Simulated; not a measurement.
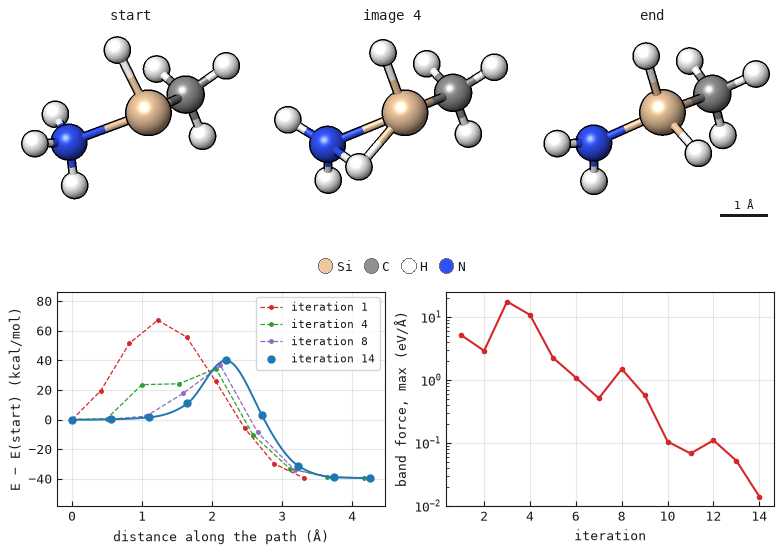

NEB run on CH$_{7}$NSi. Images are numbered from 0 (start) to 8 (end). The plot follows the band through its iterations. A ball-and-stick model, seen from a free direction.

These are results of RKS BHLYP-D4/def2-SVP, not measurements.

Input
```yaml
crystal:
  periodic: [false, false, false]
  atoms:
    - {symbol: Si, position_ang: [-0.855134, 0.285106, 0.861319]}
    - {symbol: C, position_ang: [0.861255, 1.052507, 0.443991]}
    - {symbol: H, position_ang: [-1.425597, -1.750733, -0.579518]}
    - {symbol: N, position_ang: [-0.541353, -1.290992, -0.389342]}
    - {symbol: H, position_ang: [-1.628668, 0.956681, -0.277030]}
    - {symbol: H, position_ang: [1.671616, 0.547818, 0.979680]}
    - {symbol: H, position_ang: [1.116944, 1.090390, -0.621366]}
    - {symbol: H, position_ang: [0.855721, 2.087439, 0.803836]}
    - {symbol: H, position_ang: [0.070982, -1.968944, 0.051409]}
    - {symbol: H, position_ang: [-0.125766, -1.009374, -1.273080]}
basis:
  gaussian: {orbitals: def2-SVP}
hamiltonian: {xc: {name: BHLYP}, dispersion: d4}
neb:
  images: 7
  climbing: true
  max_iterations: 60
  initial_path: idpp
  spring: 10.0
  final_atoms:
    - {symbol: Si, position_ang: [-0.669537, 0.001013, 0.055172]}
    - {symbol: C, position_ang: [0.827279, 0.973117, 0.593795]}
    - {symbol: H, position_ang: [-1.376015, -0.474152, 1.286315]}
    - {symbol: N, position_ang: [-0.183419, -1.252010, -1.024818]}
    - {symbol: H, position_ang: [-1.632902, 0.847992, -0.700037]}
    - {symbol: H, position_ang: [1.538568, 0.332564, 1.122578]}
    - {symbol: H, position_ang: [1.337731, 1.411402, -0.266258]}
    - {symbol: H, position_ang: [0.538936, 1.777762, 1.274986]}
    - {symbol: H, position_ang: [0.494573, -1.934824, -0.724790]}
    - {symbol: H, position_ang: [-0.875216, -1.682963, -1.617042]}
```

Launched with:
```bash
dft run in.yaml --threads 2 --pin off --events-out ev --progress --plain --max-ram 4352MiB
```

Q: How did the profile develop, and is the result final?

A: The run is converged, with reservations. The band converged in 14 iterations. The largest component of the band force went from 5.2 to 0.014 eV/Å. The climbing image converged on the top of the path. The largest force component is 0.19 eV/Å at the start and 0.21 eV/Å at the end; unless such forces sit on atoms held in place, that end is no minimum, and the barrier measured from it can be far off. The first iteration put the highest image at 67.1 kcal/mol. Forward barrier 39.9 kcal/mol, backward barrier 79.3 kcal/mol, with image 4 at the top; the reaction energy is −39.4 kcal/mol.

Timing: the run behind this (10 atoms in its input) took 1.7 min on 2 threads (processor not recorded). The program was a development build.
